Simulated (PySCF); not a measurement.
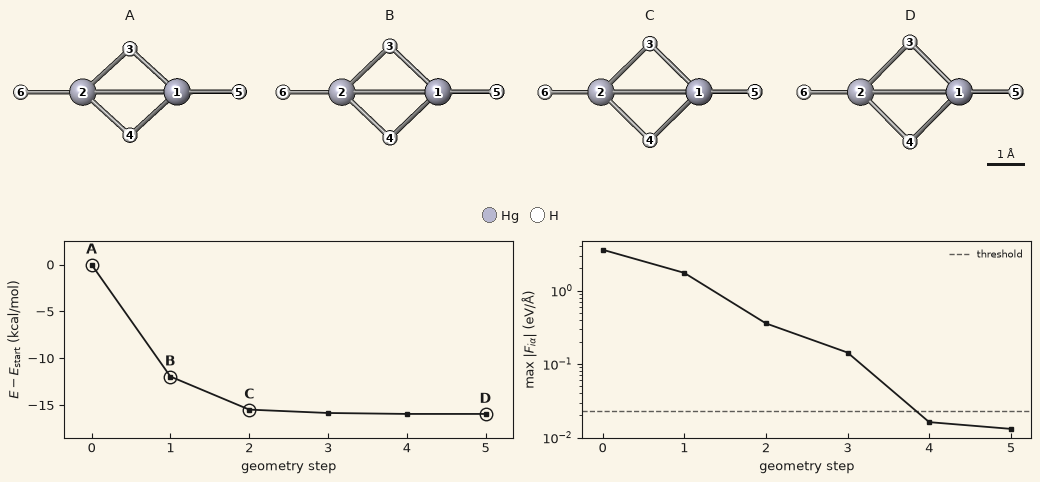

Frames of a relaxation of Hg₂H₄, marked on the history of the run. Style: ball-and-stick. Shown from a free direction.

Method: RKS TPSS, Hg def2-SVP with ECP60, H def2-SVP; non-relativistic Hamiltonian with scalar-relativistic core potentials; density fitting in PySCF. (symmetry kept (D2h))

What happens along the run?

After 5 geometry steps the energy has fallen by 15.9 kcal/mol. Largest force component: 3.6 eV/Å at the start, 0.013 eV/Å at the end. The largest moves after the best rigid fit, 0.18 Å, are those of H3 and H4. By element the largest moves are H 0.18 Å, Hg 0.06 Å. Some distances before and after: Hg1–H3 1.800 → 1.965 Å, Hg1–H5 1.800 → 1.644 Å, Hg1–Hg2 2.736 → 2.859 Å. Among the angles between lasting bonds that change: Hg1–H3–Hg2 98.9° → 93.4°, H3–Hg1–H4 81.1° → 86.6°, H3–Hg1–H5 139.5° → 136.7°. Cost: 17 s on 2 threads of Arm Neoverse V1, on a shared host, peak memory 0.57 GiB. From step 0 to 1: H atoms move most (0.07 Å), energy −11.9 kcal/mol. From step 1 to 2: H atoms move most (0.07 Å), energy −3.53 kcal/mol. From step 2 to 5: H atoms move most (0.04 Å), energy −0.46 kcal/mol.
